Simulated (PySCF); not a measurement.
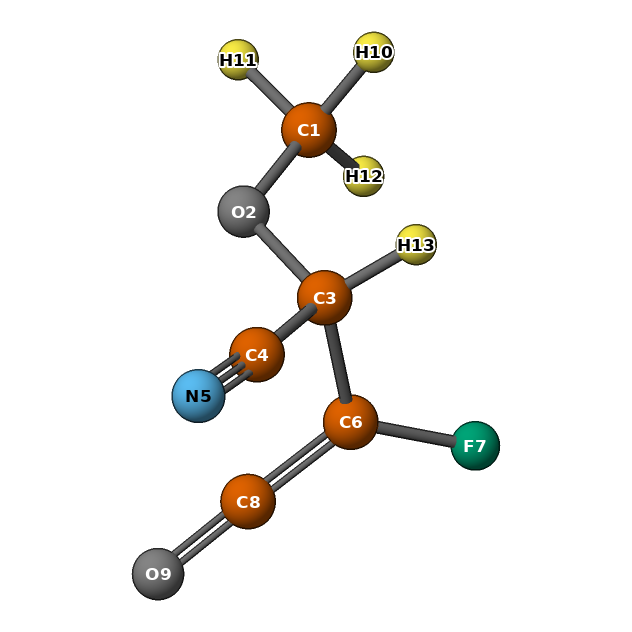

The questions are on isotropic NMR shieldings of the C atoms. Geometry: a frame of a GFN2-xTB molecular-dynamics simulation, not a minimum. Method: GIAO PBE0/pcSseg-1 NMR shielding, non-relativistic, gas phase (PySCF 2.14.0).

List the isotropic NMR shieldings of the C atoms.

```json
{"atom": "C1", "σ (ppm)": "133.7"}
{"atom": "C3", "σ (ppm)": "116.8"}
{"atom": "C4", "σ (ppm)": "72.1"}
{"atom": "C6", "σ (ppm)": "46.3"}
{"atom": "C8", "σ (ppm)": "−54.7"}
```

The PBE0/pcSseg-1 NMR shielding run behind this (13 atoms in its input) needed 80 s (wall time) on one thread (processor not recorded).
